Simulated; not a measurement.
```sh
dft run in.yaml --threads 4 --pin off --events-out ev --progress --plain --max-ram 9574MiB
```

```yaml
crystal:
  periodic: [false, false, false]
  atoms:
    - {symbol: Si, position_ang: [-0.424759, 0.834623, 0.500073]}
    - {symbol: F, position_ang: [-0.981756, -1.942543, -0.725691]}
    - {symbol: C, position_ang: [0.791412, -0.078483, -0.392522]}
    - {symbol: H, position_ang: [0.078322, -1.013183, -0.617795]}
    - {symbol: H, position_ang: [-1.494755, 1.661682, -0.096239]}
    - {symbol: Cl, position_ang: [-0.692019, 0.597913, 2.486040]}
    - {symbol: H, position_ang: [1.077914, 0.372105, -1.352661]}
    - {symbol: H, position_ang: [1.645640, -0.432115, 0.198795]}
basis:
  gaussian: {orbitals: def2-SVP}
hamiltonian: {xc: pbe0, dispersion: d4}
phonons: {}
scf: {lower_state_search: off}
```

Geometry: start.

Describe the molecule in this file.

Formula CH4ClFSi. Judged by distances it falls into 2 fragments: CH4ClSi, F. Coordination, clear cases only: 1 Si trigonal planar.

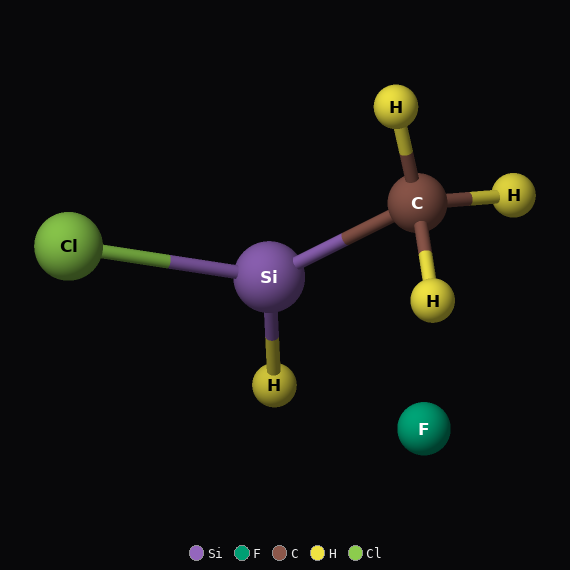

The PBE0-D4/def2-SVP run behind this (8 atoms in its input) took 3.4 min of wall time on 4 threads of Intel Xeon at 2.5 GHz. The host was shared, and the program was a development build.
